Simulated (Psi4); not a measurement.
# SF6 (SMILES FS(F)(F)(F)(F)F) at wB97M-V/6-31G(d) (spherical functions)

Aim: the vertical singlet–triplet gap of SF6 at wB97M-V/6-31G* (spherical functions), from 2 runs. 

Program for the calculation: Psi4 1.11.

## (1) The structure to begin with

SF6: 7 atoms, total charge 0, spin state singlet. SMILES: `FS(F)(F)(F)(F)F`. Geometry: relaxed at PBE0-D4/def2-TZVP.

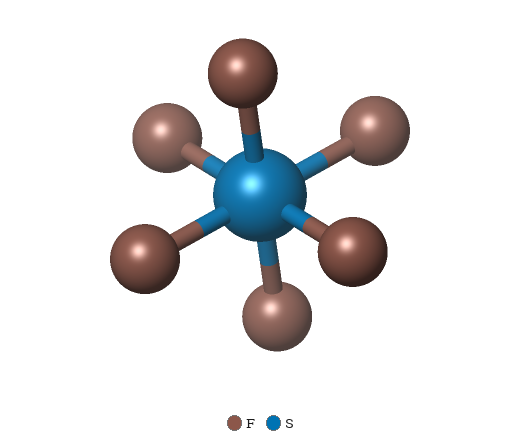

The structure, seen from a chosen angle (fluorine brown, sulfur blue).

## (2) The energy at wB97M-V/6-31G(d) (spherical functions)

The input, f6s.py:

```python
import psi4

psi4.set_memory(2200000000)
psi4.set_num_threads(1)
psi4.core.set_output_file('psi4.out', False)

m = psi4.geometry("""
0 1
F     -0.566040    -1.308390     0.646140
S      0.000000     0.000000     0.000000
F      1.164640     0.012530     1.045590
F     -1.164600    -0.012550    -1.045640
F      0.565990     1.308430    -0.646120
F     -0.879260     0.858880     0.969040
F      0.879260    -0.858900    -0.969010
symmetry c1
""")

options = {'basis': '6-31G*', 'puream': True, 'e_convergence': 1e-09, 'd_convergence': 1e-08, 'scf_type': 'pk', 'dft_radial_points': 99, 'dft_spherical_points': 590}
psi4.set_options(options)

result, w = psi4.energy('wb97m-v', molecule=m, return_wfn=True)
print(f'total energy {result:.8f} hartree = {result * 27.211386:.5f} eV')
for k, v in sorted(psi4.core.scalar_variables().items()):
    print(f'{k:45s} {v:18.10f}')
```

Command:

```sh
$ python f6s.py
```

psi4.out:

```text
[...]
  Running in c1 symmetry.
[...]
  Nuclear repulsion =  565.564093798421709
[...]
  Multiplicity = 1
[...]
  Nalpha       = 35
  Nbeta        = 35
[...]
    Number of basis functions: 102
[...]
   @RKS iter   1:  -996.66405505179080    6.76218e-01   8.63873e-03 DIIS/ADIIS
[...]
   @RKS iter  10:  -996.95363238307118   -8.07177e-12   2.90105e-09 DIIS
[...]
    Orbital Energies [Eh]
    ---------------------
    Doubly Occupied:
       1A    -89.653225     2A    -24.979299     3A    -24.979295
       4A    -24.979291     5A    -24.979286     6A    -24.979253
       7A    -24.979248     8A     -8.515240     9A     -6.427542
      10A     -6.427542    11A     -6.427541    12A     -1.544320
      13A     -1.418008    14A     -1.418005    15A     -1.418004
      16A     -1.365537    17A     -1.365535    18A     -0.938556
      19A     -0.782838    20A     -0.782837    21A     -0.782833
      22A     -0.674848    23A     -0.674847    24A     -0.674846
      25A     -0.627030    26A     -0.627027    27A     -0.577946
      28A     -0.577944    29A     -0.577943    30A     -0.576198
      31A     -0.576195    32A     -0.576194    33A     -0.532645
      34A     -0.532643    35A     -0.532643
[...]
  @RKS Final Energy:  -996.95363238307118
   => Energetics <=
    Nuclear Repulsion Energy =            565.5640937984217089
    One-Electron Energy =               -2508.4849954528426679
    Two-Electron Energy =                1012.0522693512206160
    DFT Exchange-Correlation Energy =     -66.3680669227074276
    Empirical Dispersion Energy =           0.0000000000000000
    VV10 Nonlocal Energy =                  0.2830668428365926
    Total Energy =                       -996.9536323830711808
[...]
 Multipole Moments:
 ------------------------------------------------------------------------------------
     Multipole            Electronic (a.u.)      Nuclear  (a.u.)        Total (a.u.)
 ------------------------------------------------------------------------------------
 L = 1.  Multiply by 2.5417464519 to convert [e a0] to [Debye]
 Dipole X            :          0.0000092            0.0000021            0.0000113
 Dipole Y            :         -0.0000089            0.0000000           -0.0000089
 Dipole Z            :          0.0000007            0.0000000            0.0000007
 Magnitude           :                                                    0.0000144
[...]
```

Standard output:

```text
total energy -996.95363238 hartree = -27128.49011 eV
CURRENT ENERGY                                   -996.9536323831
CURRENT REFERENCE ENERGY                         -996.9536323831
DD SOLVATION ENERGY                                 0.0000000000
DFT FUNCTIONAL TOTAL ENERGY                      -996.9536323831
DFT TOTAL ENERGY                                 -996.9536323831
DFT VV10 ENERGY                                     0.2830668428
DFT XC ENERGY                                     -66.3680669227
GRID ELECTRONS ALPHA                               34.9999994201
GRID ELECTRONS BETA                                34.9999994201
GRID ELECTRONS TOTAL                               69.9999988402
NUCLEAR REPULSION ENERGY                          565.5640937984
ONE-ELECTRON ENERGY                             -2508.4849954528
PCM POLARIZATION ENERGY                             0.0000000000
PE ENERGY                                           0.0000000000
SCF ITERATION ENERGY                             -996.9536323831
SCF ITERATIONS                                     10.0000000000
SCF TOTAL ENERGY                                 -996.9536323831
TWO-ELECTRON ENERGY                              1012.0522693512
XC GRID RADIAL POINTS                              99.0000000000
XC GRID SPHERICAL POINTS                          590.0000000000
XC GRID TOTAL POINTS                           388861.0000000000
```

Run time: 77 s. Hardware: 1 thread of Intel Xeon Platinum 8488C (Sapphire Rapids), shared host; peak memory 1.2 GiB.

## (3) The triplet, same level

The input, input.json:

```json
{
 "schema_name": "qcschema_input",
 "schema_version": 1,
 "molecule": {
  "schema_name": "qcschema_molecule",
  "schema_version": 2,
  "symbols": ["F", "S", "F", "F", "F", "F", "F"],
  "geometry": [-1.06966058, -2.47249876, 1.22102764, 0.0, 0.0, 0.0, 2.20085063, 0.02367827, 1.97587874, -2.20077504, -0.02371606, -1.97597322, 1.06956609, 2.47257435, -1.22098984, -1.66156059, 1.62304797, 1.8312202, 1.66156059, -1.62308577, -1.83116351],
  "molecular_charge": 0,
  "molecular_multiplicity": 3,
  "fix_symmetry": "c1",
  "fix_com": true,
  "fix_orientation": true
 },
 "driver": "energy",
 "model": {
  "method": "wb97m-v",
  "basis": "6-31G*"
 },
 "keywords": {
  "reference": "uks",
  "puream": true,
  "e_convergence": 1e-09,
  "d_convergence": 1e-08,
  "scf_type": "pk",
  "dft_radial_points": 99,
  "dft_spherical_points": 590,
  "maxiter": 100
 }
}
```

Command:

```sh
$ psi4 --qcschema input.json -n 1 --memory 2200MB
```

stdout:

```text
[...]
  Running in c1 symmetry.
[...]
  Nuclear repulsion =  565.564094729426415
[...]
  Multiplicity = 3
[...]
  Nalpha       = 36
  Nbeta        = 34
[...]
    Number of basis functions: 102
[...]
   @UKS iter   1:  -996.44884870420856    8.91424e-01   6.51799e-03 ADIIS/DIIS
[...]
   @UKS iter  28:  -996.61167761309093   -1.58025e-11   9.40132e-09 DIIS
[...]
   @S^2 Observed:                2.004686740E+00
[...]
    Orbital Energies [Eh]
    ---------------------
    Alpha Occupied:
       1A    -89.528365     2A    -24.981244     3A    -24.981218
       4A    -24.981217     5A    -24.981212     6A    -24.981173
       7A    -24.981169     8A     -8.415958     9A     -6.323727
      10A     -6.323726    11A     -6.323702    12A     -1.539599
      13A     -1.422189    14A     -1.422186    15A     -1.422005
      16A     -1.373310    17A     -1.373306    18A     -0.940622
      19A     -0.785055    20A     -0.785054    21A     -0.783321
      22A     -0.685075    23A     -0.685070    24A     -0.675557
      25A     -0.640773    26A     -0.640768    27A     -0.596395
      28A     -0.596392    29A     -0.594883    30A     -0.585673
      31A     -0.581986    32A     -0.581984    33A     -0.552849
      34A     -0.541466    35A     -0.541463    36A     -0.195325
[...]
  @UKS Final Energy:  -996.61167761309093
   => Energetics <=
    Nuclear Repulsion Energy =            565.5640947294264151
    One-Electron Energy =               -2509.5665383043779002
    Two-Electron Energy =                1013.5139823370247996
    DFT Exchange-Correlation Energy =     -66.4060819163915710
    Empirical Dispersion Energy =           0.0000000000000000
    VV10 Nonlocal Energy =                  0.2828655412273600
    Total Energy =                       -996.6116776130909329
  UHF NO Occupations:
  HONO-2 :   34  A 1.9995789
  HONO-1 :   35  A 1.0000000
[...]
 Multipole Moments:
 ------------------------------------------------------------------------------------
     Multipole            Electronic (a.u.)      Nuclear  (a.u.)        Total (a.u.)
 ------------------------------------------------------------------------------------
 L = 1.  Multiply by 2.5417464519 to convert [e a0] to [Debye]
 Dipole X            :          0.0001650           -0.0001701           -0.0000051
 Dipole Y            :          0.0000106           -0.0000000            0.0000106
 Dipole Z            :         -0.0000056            0.0000001           -0.0000055
 Magnitude           :                                                    0.0000130
[...]
```

The result, in JSON:

```text
{
 "driver": "energy",
 "model": {
  "method": "wb97m-v",
  "basis": "6-31G*"
 },
 "success": true,
 "return_result": -996.6116776130909,
 "properties": {
  "calcinfo_nbasis": 102,
  "calcinfo_nmo": 102,
  "calcinfo_nalpha": 36,
  "calcinfo_nbeta": 34,
  "calcinfo_natom": 7,
  "nuclear_repulsion_energy": 565.5640947294264,
  "return_energy": -996.6116776130909,
  "scf_one_electron_energy": -2509.566538304378,
  "scf_two_electron_energy": 1013.5139823370248,
  "scf_vv10_energy": 0.28286554122735996,
  "scf_xc_energy": -66.40608191639157,
  "scf_dipole_moment": [-5.0745964750298356e-06, 1.0636533767427458e-05, -5.468650196571723e-06],
  "scf_total_energy": -996.6116776130909,
  "scf_iterations": 28
 }
}
```

Run time: 3.9 min. Hardware: 1 thread of Intel Xeon Platinum 8488C (Sapphire Rapids), shared host; peak memory 1.2 GiB.

## (4) Results

Level: wB97M-V/6-31G* (spherical functions).

| quantity | value |
| --- | --- |
| singlet: total energy | -996.95363 Eh |
| singlet: dipole moment | 0.00 D |
| singlet: HOMO energy | -14.49 eV |
| singlet: LUMO energy | 1.66 eV |
| singlet: HOMO–LUMO gap | 16.16 eV |
| triplet: total energy | -996.61168 Eh |
| triplet: dipole moment | 0.00 D |
| triplet: HOMO energy (highest over α and β) | -5.32 eV |
| triplet: ⟨S²⟩ | 2.005 |
| vertical energy of the triplet above the singlet | 9.305 eV |

In words: At this shape the triplet lies 9.31 eV (898 kJ/mol) above the singlet.
